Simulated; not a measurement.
Geometry relaxation of CdGa2

- system: CdGa2 (6 atoms in the cell)
- method: DFT, PBE, plane waves, PAW, spin-polarised

The structure was made by swapping elements on the sites of another compound; it need not be a known phase. Figures and captions count atoms from 1; the log counts them from 0 in places.

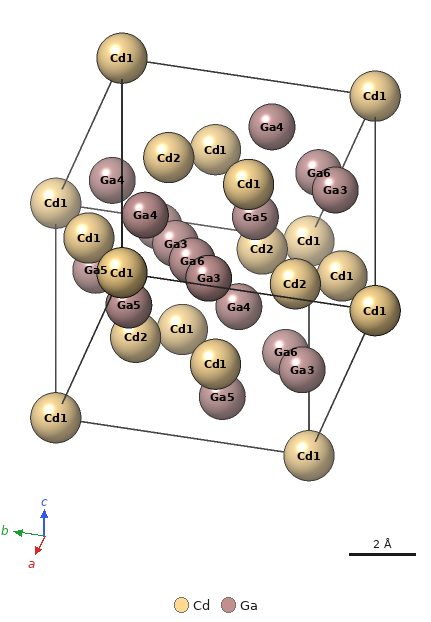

*The starting structure (spheres-only view of the cell 4 times as large as that of the calculation, set on its symmetry axes, seen at an oblique angle; atoms are numbered from 1 in the order of the input).*

Input file:
```yaml
crystal:
  lattice:
    - [0.0, 3.995478086, 3.995478086]
    - [3.995478086, 0.0, 3.995478086]
    - [3.995478086, 3.995478086, 0.0]
  atoms:
    - { symbol: Cd, position: [0.0, 0.0, 0.0] }
    - { symbol: Cd, position: [0.25, 0.25, 0.25] }
    - { symbol: Ga, position: [0.625, 0.625, 0.625] }
    - { symbol: Ga, position: [0.125, 0.625, 0.625] }
    - { symbol: Ga, position: [0.625, 0.625, 0.125] }
    - { symbol: Ga, position: [0.625, 0.125, 0.625] }
basis:
  ecutwfc: 420
kpoints:
  mp_grid: { grid: [8, 8, 8] }
hamiltonian:
  xc: pbe
scf:
  occupations: { method: gaussian, width: 0.1 }
  initial_density: { chi_scale: 0.3 }
output:
  forces: true
  eigenvalues: true
  stress: true
relax:
  adjacent_minimum: "off"
  f_tol: 0.01
  max_steps: 80
  cell: { stress_tol: 0.05 }
magnetization:
  spin_polarized: true
```

Hardware: 1 thread of AMD EPYC (Zen 3), 192 GiB of memory available, shared host.

Run as:
```bash
dft run input.yaml --threads 1 --pin off --max-ram 2560MiB --backend cpu --events-out ev --progress --plain --runs-dir out
```

Output:
```
Engine: dft, x86_64-unknown-linux-gnu
Pseudopotentials: kind: paw
Pseudopotential: Cd, paw, valence charge 20, recommended cutoff 420 eV (normal), Cd.paw
Pseudopotential: Ga, paw, valence charge 13, recommended cutoff 420 eV (normal), Ga.paw
Functional definition: PBE
  parameter kappa = 0.804
  parameter beta = 0.06672455060314922
  exchange = pbe_x(kappa = kappa, mu = beta*pi^2/3)
  correlation = pbe_c(beta = beta)
Crystal: 6 atoms, lattice volume = 127.566 Å³
Basis set: ecut = 420 eV, 2445 PW (Γ), exchange–correlation on 80×80×80 points (8 copies of the dense FFT grid, shifted against one another)
Bands: 56, of which v1, the nominal top of the filled ones, is band 46 counted from 1 (45 counted from 0)
Symmetry: 48 space group operations
Space group: Fd-3m (ITA 227), of the structure as read, at distance tolerance 5.0e-5 Å
k-points: 29 of 512
Non-local potential: Cd, projectors of the file, l = 0: 3, l = 1: 2, l = 2: 2, l = 3: 1
Non-local potential: Ga, projectors of the file, l = 0: 2, l = 1: 2, l = 2: 3, l = 3: 1
PAW form: soft (Blöchl's): semilocal exchange-correlation on the pseudo side does not see the compensation charge
PAW one-centre angular grid: Cd, 590 points (default); XC on 64 Gauss nodes
PAW one-centre angular grid: Ga, 590 points (default); XC on 64 Gauss nodes
Initial density: superposition of atomic densities (chi_scale 0.3, normalization cell, long waves kept (reshape's long-wave potential 0.01 eV rms))
Initial wavefunctions: pseudopotential atomic-orbital guess
Functional: x = pbe(κ = 0.804, μ = 0.2195149727645171), c = pbe(β = 0.06672455060314922)
iter 1 solved again at ethr=1.22e-3 eV; its pass at ethr=3.10e-3 eV (dr2=1.13e0 eV) is discarded
SCF iter   1: F=—  HF=-31640.817419 eV  |F-HF|=—  |Δ(HF+E_count)|=         —  Δρ=1.48e-2 (↑1.48e-2 ↓1.48e-2)  dr2=1.13e0  dr2_m=0.00e0  M=0.000 μB ∫|m|=0.000 μB  β_m=0.30  ethr=1.22e-3  ⟨swp⟩=1.5  Hψ=7069  notcnv=0
preconditioner: auto → Kerker (q_TF=auto, 2.584 Å⁻¹)  [metal: Δε(μ)=0.067 eV  Ē_g=13.888 eV  σ=0.100 eV  W_gap=0.35  n_scr=26 (ndim 8)  ℏωp=28.7 eV  f_vac=0.000  D(μ)=3.68/eV (n_scr^D=26)]
spin=Collinear: Kerker preconditioning applied to the charge; magnetization (m = ρ↑ − ρ↓) channel mixes plain (no charge-response kernel on spin).
SCF iter   2: F=—  HF=-31637.860415 eV  |F-HF|=—  |Δ(HF+E_count)|=    2.96e0  Δρ=1.82e-2 (↑1.74e-2 ↓1.82e-2)  dr2=4.84e-1  dr2_m=2.69e-1  M=3.670 μB ∫|m|=3.692 μB  ethr=1.22e-3  ⟨swp⟩=3.1  Hψ=2589  notcnv=0  defer=1
Mixer restart at iter 2: flushing history
SCF iter   3: F=—  HF=-31640.135547 eV  |F-HF|=—  |Δ(HF+E_count)|=         —  Δρ=1.55e-2 (↑1.55e-2 ↓1.41e-2)  dr2=4.86e-1  dr2_m=1.53e-1  M=0.960 μB ∫|m|=1.035 μB  β_m=0.30  ethr=5.26e-4  ⟨swp⟩=3.3  Hψ=5503  notcnv=0  defer=162
SCF iter   4: F=—  HF=-31640.225660 eV  |F-HF|=—  |Δ(HF+E_count)|=   9.01e-2  Δρ=1.17e-2 (↑1.17e-2 ↓1.03e-2)  dr2=2.64e-1  dr2_m=8.73e-2  M=0.789 μB ∫|m|=0.847 μB  β_m=0.65  ethr=5.26e-4  ⟨swp⟩=1.7  Hψ=3687  notcnv=0  defer=139
SCF iter   5: F=—  HF=-31640.404895 eV  |F-HF|=—  |Δ(HF+E_count)|=   1.79e-1  Δρ=2.52e-3 (↑2.30e-3 ↓2.52e-3)  dr2=2.09e-2  dr2_m=3.12e-3  M=0.184 μB ∫|m|=0.201 μB  β_m=0.62  ethr=2.87e-4  ⟨swp⟩=2.0  Hψ=5746  notcnv=0  defer=139
Mixer restart at iter 5: flushing history
SCF iter   6: F=—  HF=-31640.410690 eV  |F-HF|=—  |Δ(HF+E_count)|=         —  Δρ=1.07e-3 (↑1.07e-3 ↓1.07e-3)  dr2=2.62e-3  dr2_m=0.00e0  M=0.000 μB ∫|m|=0.000 μB  β_m=0.62  ethr=2.27e-5  ⟨swp⟩=4.3  Hψ=3823  notcnv=0  defer=36
SCF iter   7: F=—  HF=-31640.411280 eV  |F-HF|=—  |Δ(HF+E_count)|=   5.90e-4  Δρ=4.86e-4 (↑4.86e-4 ↓4.86e-4)  dr2=8.41e-4  dr2_m=0.00e0  M=0.000 μB ∫|m|=0.000 μB  β_m=0.81  ethr=2.85e-6  ⟨swp⟩=2.0  Hψ=2465  notcnv=0  defer=36
SCF iter   8: F=—  HF=-31640.411660 eV  |F-HF|=—  |Δ(HF+E_count)|=   3.80e-4  Δρ=3.24e-4 (↑3.24e-4 ↓3.24e-4)  dr2=2.16e-4  dr2_m=0.00e0  M=0.000 μB ∫|m|=0.000 μB  β_m=0.70  ethr=9.15e-7  ⟨swp⟩=2.0  Hψ=2631  notcnv=0  defer=36
SCF iter   9: F=—  HF=-31640.411492 eV  |F-HF|=—  |Δ(HF+E_count)|=   1.68e-4  Δρ=4.24e-5 (↑4.24e-5 ↓4.24e-5)  dr2=7.66e-6  dr2_m=0.00e0  M=0.000 μB ∫|m|=0.000 μB  β_m=0.85  ethr=2.34e-7  ⟨swp⟩=2.0  Hψ=2603  notcnv=0  defer=36
SCF iter  10: F=—  HF=-31640.411508 eV  |F-HF|=—  |Δ(HF+E_count)|=   1.60e-5  Δρ=8.82e-6 (↑8.82e-6 ↓8.82e-6)  dr2=6.14e-7  dr2_m=0.00e0  M=0.000 μB ∫|m|=0.000 μB  β_m=0.93  ethr=8.32e-9  ⟨swp⟩=2.0  Hψ=2001  notcnv=0  defer=36
iter 11 did not close the SCF: its close was put off until two iterations running show no level that it waits for move by more than its bar (scf_convergence_deferred on its scf_iter line)
SCF iter  11: F=-31640.411508 eV  HF=-31640.411508 eV  |F-HF|=1.03e-8  |Δ(HF+E_count)|=   5.14e-8  Δρ=1.50e-6 (↑1.50e-6 ↓1.50e-6)  dr2=2.26e-8  dr2_m=0.00e0  M=0.000 μB ∫|m|=0.000 μB  β_m=0.96  ethr=1.09e-10  ⟨swp⟩=7.0  Hψ=7370  notcnv=0
iter 12 did not close the SCF: its close was put off until two iterations running show no level that it waits for move by more than its bar (scf_convergence_deferred on its scf_iter line)
SCF iter  12: F=-31640.411508 eV  HF=-31640.411508 eV  |F-HF|=1.44e-9  |Δ(HF+E_count)|=   1.14e-9  Δρ=5.29e-7 (↑5.29e-7 ↓5.29e-7)  dr2=2.90e-9  dr2_m=0.00e0  M=0.000 μB ∫|m|=0.000 μB  β_m=0.98  ethr=2.46e-11  ⟨swp⟩=1.0  Hψ=4333  notcnv=0
SCF iter  13: F=-31640.411508 eV  HF=-31640.411508 eV  |F-HF|=7.28e-11  |Δ(HF+E_count)|=  3.49e-10  Δρ=1.23e-7 (↑1.23e-7 ↓1.23e-7)  dr2=9.23e-11  dr2_m=0.00e0  M=0.000 μB ∫|m|=0.000 μB  ethr=3.15e-12  ⟨swp⟩=1.0  Hψ=3793  notcnv=0
SCF 1 converged in 13 iterations: F = -31640.411508 eV  dr2 = 9.23e-11
  greatest PAW one-centre occupation: 1.000 electrons in one spin orbital (limit 2), on the Cd atom at site 1 (counted from 0), in its partial waves of l = 0
relax step   1: F+E_penalty+E_count = -31640.41150787 eV  Δ(F+E_penalty+E_count) = +0.000e0 eV  max|allowed force component| = 3.710e-18 eV/Å  Δτ_max = 0.0000 Å  P = +0.023 GPa  Ω = 127.566 Å³  (13 SCF iters, dr2 threshold 1.00e-7 eV, accepted)
Initial density: handed on by an earlier stage of this run
Initial wavefunctions: pseudopotential atomic-orbital guess (no wavefunctions were taken with the density)
iter 1 solved again at ethr=8.30e-9 eV; its pass at ethr=3.10e-3 eV (dr2=7.64e-6 eV) is discarded
SCF iter   1: F=—  HF=-31640.411508 eV  |F-HF|=—  |Δ(HF+E_count)|=         —  Δρ=1.25e-7 (↑1.25e-7 ↓1.25e-7)  dr2=5.85e-11  dr2_m=0.00e0  M=0.000 μB ∫|m|=0.000 μB  β_m=0.30  ethr=8.30e-9  ⟨swp⟩=3.1  Hψ=9958  notcnv=0
eigensolver tolerance schedule: the retry pair's looser diagonalisation over-reported the residual by 130602.41 of it (diagonalisation noise at 0.54 of the residual, at the tolerance the schedule requests for it); recorded, not acted on — ethr = c·dr2/N_el stays at c = 1.0e-1
preconditioner: auto → Kerker (q_TF=auto, 2.584 Å⁻¹)  [metal: Δε(μ)=0.088 eV  Ē_g=14.517 eV  σ=0.100 eV  W_gap=0.44  n_scr=26 (ndim 8)  ℏωp=28.7 eV  f_vac=0.000  D(μ)=3.51/eV (n_scr^D=26)]
spin=Collinear: Kerker preconditioning applied to the charge; magnetization (m = ρ↑ − ρ↓) channel mixes plain (no charge-response kernel on spin).
SCF iter   2: F=-31640.411508 eV  HF=-31640.411508 eV  |F-HF|=4.00e-11  |Δ(HF+E_count)|=   3.47e-9  Δρ=8.27e-8 (↑8.27e-8 ↓8.27e-8)  dr2=6.00e-11  dr2_m=0.00e0  M=0.000 μB ∫|m|=0.000 μB  ethr=1.00e-12  ⟨swp⟩=7.6  Hψ=7989  notcnv=0
SCF 2 converged in 2 iterations: F = -31640.411508 eV  dr2 = 6.00e-11
relax step   2: F+E_penalty+E_count = -31640.41150787 eV  Δ(F+E_penalty+E_count) = -2.183e-11 eV  max|allowed force component| = 1.927e-18 eV/Å  Δτ_max = 0.0000 Å  P = +0.023 GPa  Ω = 127.566 Å³  stress off target by 2.29e-2 GPa  SCF on the basis re-selected at this cell (its energy is not comparable with the rows above)  (2 SCF iters)
```

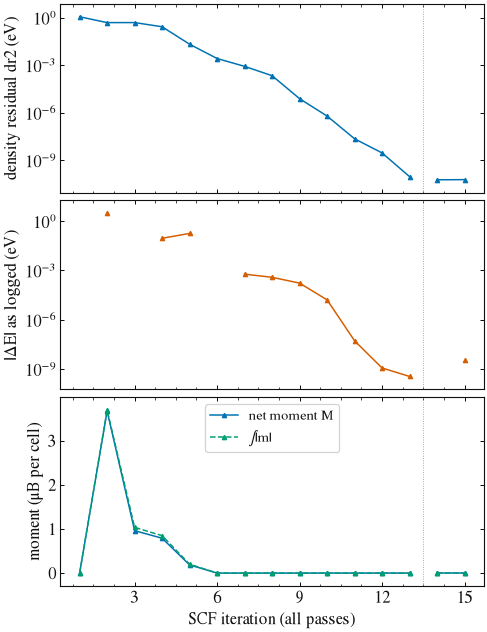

*Convergence of the self-consistent field: density residual dr2, size of the energy change and magnetic moment against the SCF iteration. The dotted lines part the SCF passes of the relaxation: geometry steps, rejected trials and re-solves on a re-selected basis.*

The passes take 13 and 2 iterations. The net moment starts and ends at 0.0 μB per cell, with excursions between 0.0 and 3.7 on the way, and ∫|m| falls to zero.

```
basis re-selected at this cell: Δ(F+E_penalty+E_count) = -2.183e-11 eV, ΔP = -0.000 GPa vs the last step (what re-selecting the basis moved, of the pressure what is left beyond the Pulay correction that the steps carried, after the strain that the cell walked since its last selection, with what the two solves' SCF thresholds leave and, on support functions, any second-order correction that the steps lacked; it is no measure of the basis error at this ecutwfc). This SCF's stress stands 2.29e-2 GPa from its target on what of the cell is left free (relax.cell.stress_tol is 5.00e-2 GPa) and its largest allowed force component is 1.93e-18 eV/Å (relax.f_tol is 1.00e-2 eV/Å): within both
SCF converged after 2 iterations
Magnetization: 0.0000 μB (46.0000 up, 46.0000 down)
Absolute magnetization: 0.0000 μB (∫|ρ↑−ρ↓|)
Spin contamination: 0.0000 ħ² per cell (⟨S²⟩ above its minimum at these occupations)
Per-site moments (μB) at R_I (Å): [(0.0, 1.366561109651651), (0.0, 1.3665611096516508), (0.0, 1.1654072300857994), (0.0, 1.1654072300857994), (0.0, 1.1654072300857994), (0.0, 1.1654072300857994)]
Free energy (F): -31640.411508 eV
Harris-Foulkes:  -31640.411508 eV  (|F-HF|=4.00e-11)
Internal energy: -31640.393976 eV  (E = F + TS)
E sigma→0 (E₀):  -31640.402742 eV
Entropy (-TS):   -0.017532 eV (-2.922 meV/atom)
Fermi energy:    10.409203 eV
--- Per-component energies (eV) ---
  E_band       = -1045.219546
  E_kinetic    = 1467.281479
  E_local      = -13625.898826  (includes V_loc(G=0)·N_el)
  E_nonlocal   = 1752.668943
  E_hartree    = 6367.481470
  E_xc         = -630.706249
  E_vxc        = -675.165755  (∫ρ·V_xc dr)
  E_paw        = -16106.039998  (= ΣΔE_a)
  E_vpaw       = -2699.067779  (= ΣTr[D̂ρ^β])
  E_aug_tail   = -0.000367  (compensation charges beyond the density's cutoff)
  E_ewald      = -10865.180428
  E_smearing   = -0.017532  (= −TS)
  E_closure    = -0.000000  (closes the sum)
  Σ components = -31640.411508   (vs F -31640.411508, Δ=0.00e0)
--- Forces (eV/Å), atoms counted from 1 ---
  atom   1  Cd    -0.00000000     0.00000000     0.00000000
  atom   2  Cd     0.00000000     0.00000000     0.00000000
  atom   3  Ga     0.00000000    -0.00000000     0.00000000
  atom   4  Ga     0.00000000    -0.00000000    -0.00000000
  atom   5  Ga     0.00000000    -0.00000000    -0.00000000
  atom   6  Ga     0.00000000    -0.00000000    -0.00000000
  max |Σ_I F_I| component: 2.31e-18 eV/Å
--- Stress (GPa, compression-positive) ---
        0.022902      -0.000000      -0.000000
       -0.000000       0.022902       0.000000
        0.000000      -0.000000       0.022902
  P = ⅓ Tr σ = 0.0229 GPa (0.229 kbar)
--- Band table (eV; the first three rows and the last of 58) ---
  k-point 0 ↑: bands = ["-92.1884", "-92.1881", "-53.2452", "-53.2452", "-53.2452", "-53.2427", "-53.2427", "-53.2427", "-4.7467", "-4.6183", "-4.6183", "-4.6183", "-4.5999", "-4.5999", "-4.4850", "-4.4850", "-4.4850", "-4.3647", "-4.3647", "-4.3647", "-4.3507", "-4.3507", "-4.3100", "-4.3100", "-4.3100", "-4.2099", "-4.2099", "-4.2099", "0.2555", "1.7354", "1.7354", "1.7755", "1.7755", "1.7755", "1.9762", "1.9762", "1.9762", "2.0570", "2.0570", "6.5129", "7.2811", "7.2811", "7.2811", "8.3092", "8.4812", "8.4812", "8.4812", "11.0804", "11.0804", "11.4223", "12.0947", "12.0947", "12.0947", "18.6191", "18.6191", "18.6191"]
  k-point 1 ↑: bands = ["-92.1884", "-92.1881", "-53.2453", "-53.2453", "-53.2452", "-53.2428", "-53.2427", "-53.2427", "-4.7352", "-4.6151", "-4.6111", "-4.6111", "-4.5922", "-4.5922", "-4.4849", "-4.4811", "-4.4811", "-4.3682", "-4.3682", "-4.3648", "-4.3528", "-4.3528", "-4.3231", "-4.3109", "-4.3109", "-4.2236", "-4.2236", "-4.2099", "0.3554", "1.7230", "1.7230", "1.7763", "1.7933", "1.7933", "1.9683", "1.9715", "1.9715", "2.0601", "2.0601", "5.6951", "7.1253", "7.1253", "7.1679", "8.2711", "8.7270", "8.7270", "9.6950", "10.5724", "10.5724", "10.7650", "12.9280", "12.9280", "13.2070", "17.5642", "17.6215", "17.6215"]
  k-point 2 ↑: bands = ["-92.1884", "-92.1881", "-53.2453", "-53.2453", "-53.2451", "-53.2429", "-53.2427", "-53.2427", "-4.7067", "-4.6035", "-4.6028", "-4.6028", "-4.5592", "-4.5592", "-4.4847", "-4.4694", "-4.4694", "-4.3813", "-4.3813", "-4.3651", "-4.3595", "-4.3561", "-4.3561", "-4.3146", "-4.3146", "-4.2601", "-4.2601", "-4.2099", "0.6423", "1.7159", "1.7159", "1.7978", "1.8058", "1.8058", "1.9338", "1.9695", "1.9695", "2.0657", "2.0657", "4.5140", "6.6747", "6.9072", "6.9072", "8.8667", "8.8667", "9.1525", "9.8551", "10.5088", "10.5088", "11.7872", "14.3036", "14.3036", "14.8405", "15.7775", "15.9032", "15.9032"]
  k-point 28 ↓: bands = ["-92.1882", "-92.1882", "-53.2456", "-53.2456", "-53.2440", "-53.2440", "-53.2424", "-53.2424", "-4.5725", "-4.5725", "-4.5658", "-4.5658", "-4.4780", "-4.4780", "-4.4753", "-4.4753", "-4.4331", "-4.4331", "-4.4088", "-4.4088", "-4.3967", "-4.3967", "-4.3647", "-4.3647", "-4.3173", "-4.3173", "-4.2999", "-4.2999", "1.4649", "1.4649", "1.8349", "1.8349", "1.8615", "1.8615", "1.9485", "1.9485", "2.0896", "2.0896", "2.8610", "2.8610", "4.5684", "4.5684", "8.6787", "8.6787", "8.9830", "8.9830", "12.7834", "12.7834", "13.1889", "13.1889", "14.1763", "14.1763", "15.2180", "15.2180", "16.8687", "16.8687"]
--- Relaxed structure (1 steps of the walk, 1 accepted, 1 SCFs on fresh bases) ---
  F+E_penalty+E_count = -31640.41150787 eV   max|allowed force component| = 1.927e-18 eV/Å   (the final SCF, on the basis selected at the relaxed cell)
  cell:  # Å, volume = 127.5664 Å³
    - [0.0, 3.995478086, 3.995478086]
    - [3.995478086, 0.0, 3.995478086]
    - [3.995478086, 3.995478086, 0.0]
  atoms:
    - { symbol: Cd, position: [0.0, 0.0, 0.0] }
    - { symbol: Cd, position: [0.25, 0.25, 0.25] }
    - { symbol: Ga, position: [0.625, 0.625, 0.625] }
    - { symbol: Ga, position: [0.12499999999999989, 0.625, 0.625] }
    - { symbol: Ga, position: [0.625, 0.625, 0.12499999999999989] }
    - { symbol: Ga, position: [0.625, 0.12499999999999989, 0.625] }
```

Trajectory as extended XYZ (Å, eV, eV/Å), 2 frames, from step=1 to step=2:
```
6
Lattice="0.0000 3.9955 3.9955 3.9955 0.0000 3.9955 3.9955 3.9955 0.0000" Properties=species:S:1:pos:R:3:forces:R:3 step=1 energy=-31640.41151 pressure_GPa=0.02
Cd    0.0000    0.0000    0.0000    0.0000   0.0000   0.0000
Cd    1.9977    1.9977    1.9977    0.0000   0.0000   0.0000
Ga    4.9943    4.9943    4.9943    0.0000   0.0000   0.0000
Ga    4.9943    2.9966    2.9966    0.0000   0.0000   0.0000
Ga    2.9966    2.9966    4.9943    0.0000   0.0000   0.0000
Ga    2.9966    4.9943    2.9966    0.0000   0.0000   0.0000
6
Lattice="0.0000 3.9955 3.9955 3.9955 0.0000 3.9955 3.9955 3.9955 0.0000" Properties=species:S:1:pos:R:3:forces:R:3 step=2 energy=-31640.41151 pressure_GPa=0.02
Cd    0.0000    0.0000    0.0000    0.0000   0.0000   0.0000
Cd    1.9977    1.9977    1.9977    0.0000   0.0000   0.0000
Ga    4.9943    4.9943    4.9943    0.0000   0.0000   0.0000
Ga    4.9943    2.9966    2.9966    0.0000   0.0000   0.0000
Ga    2.9966    2.9966    4.9943    0.0000   0.0000   0.0000
Ga    2.9966    4.9943    2.9966    0.0000   0.0000   0.0000
```

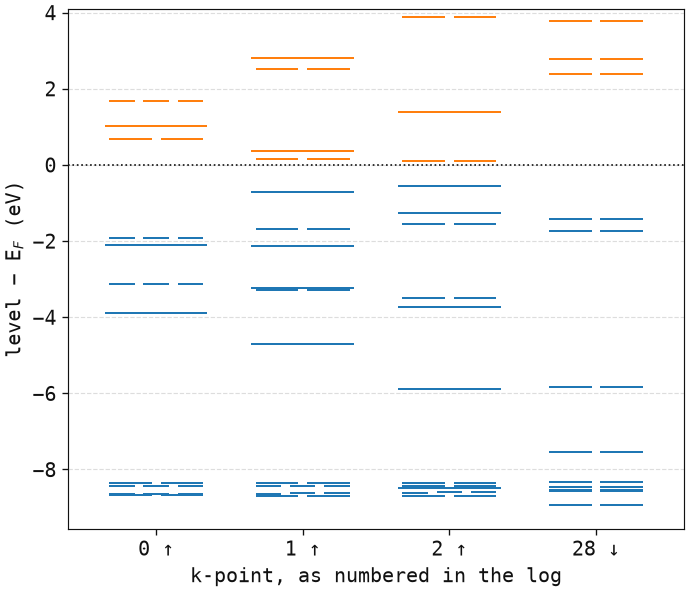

*Kohn–Sham levels near the Fermi level (dotted) at the few k-points that the log prints; levels within 0.02 eV of each other stand side by side.*

The system is metallic on the full mesh.

Key numbers:

| quantity | value |
| --- | --- |
| outcome | converged |
| space group (tolerance 0.01 Å) | Fd-3m (227) |
| electrons treated | 92 |
| free energy | −31640.4115 eV |
| Fermi energy | 10.409 eV |
| gap on the k-point mesh | none (metallic) |
| net moment of the cell | 0.00 μB |
| integrated absolute moment | 0.00 μB |
| pressure | 0.02 GPa |
| final volume | 127.57 Å³ |
| largest force (length of the vector) at the end | under 0.001 eV/Å |
| final cell | a = 5.650 Å, b = 5.650 Å, c = 5.650 Å, α = 60.00°, β = 60.00°, γ = 60.00° |
| wall time | 43 s |
| peak memory | 0.64 GiB |

Notes:

Settings chosen away from the usual ones: scf.initial_density.chi_scale set to 0.3; magnetization set to {"spin_polarized": true}. The program warns: spin is on but no starting moments are given.
